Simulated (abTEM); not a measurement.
# Rocking curve of the 010 reflection of MgO

MgO (space group P6₃mc, No. 186), a = 3.315 Å and c = 5.121 Å. A beam of 300 keV electrons is tilted in steps through the Bragg condition of 010 (1.0 on the axis, a tilt of 3.43 mrad), in a multislice simulation (abTEM) with the atoms at rest. It is also turned 55 mrad off the zone axis [100], so that at the Bragg condition 97 % or more of the intensity stays in the row of reflections through the direct beam and 010.

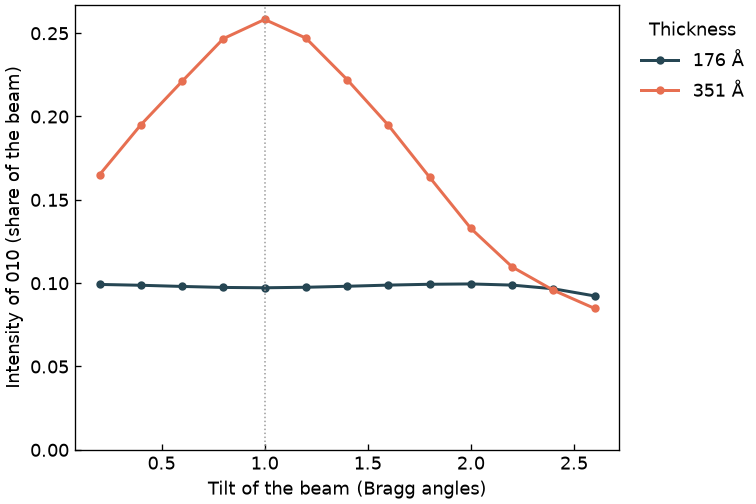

Behind 351 Å the highest value shown is 26 %, at the Bragg condition. The potential includes the change by bonding. With free atoms alone the curve for 351 Å would differ by up to 16 % of its highest value; such differences let electron diffraction measure bonding. MgO normally takes another structure (Fm3̄m).

Run time: 41 s on 1 thread of Arm Neoverse N1, shared host (abTEM, rocking curves, MgO).
